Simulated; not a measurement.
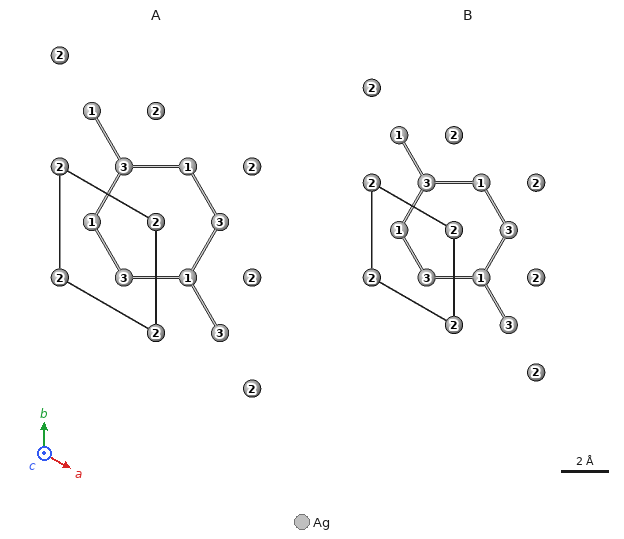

Two geometries of solid Ag (built on the Hg_191 type) (coarse preliminary run), drawn at one scale. One is the start of a relaxation, the other its converged end. Style: ball-and-stick. Shown: the cell of the calculation, repeated 2 × 2 × 1 with one cell outlined, along the c axis.

Theory: DFT PBE, scalar-relativistic, plane waves, PAW. (plane-wave cutoff 420 eV; k-point mesh 6 × 6 × 6; occupations gaussian; smearing width 0.1 eV; no spin polarisation; cell and atoms relaxed; force threshold 0.04 eV/Å; at most 70 steps)

**Which of the two is the end point?**

Structure A is the relaxed one. Case: Hg type (P6/mmm, No. 191). The atoms keep their places relative to the cell (all moves are under 0.005 Å). Cell: a = b 4.076 → 4.769 Å (+17.0 %), c 3.474 → 2.780 Å (−20.0 %). Volume +9.6 %. Near-neighbour distances that change, for instance: Ag1–Ag1 3.474 → 2.780 Å, Ag1–Ag3 2.353 → 2.754 Å. The space group stays P6/mmm (No. 191). Over 9 accepted moves (13 points after the start) the energy falls by 1.782 eV per cell of the calculation. All forces vanish by symmetry, so only the cell relaxes. Pressure: 28.70 GPa at the start and −0.01 GPa at the end. The line search rejected the trial steps at points 6, 8 of the run. The SCF was repeated twice at an unchanged geometry on a basis and grid sized afresh for the cell, which shifted the energy by 38.3 meV per cell of the calculation at most.

Time and hardware: the PBE cell relaxation behind this (3 atoms in its input) took 31 s of wall time on one thread (processor not recorded). The program was a development build.
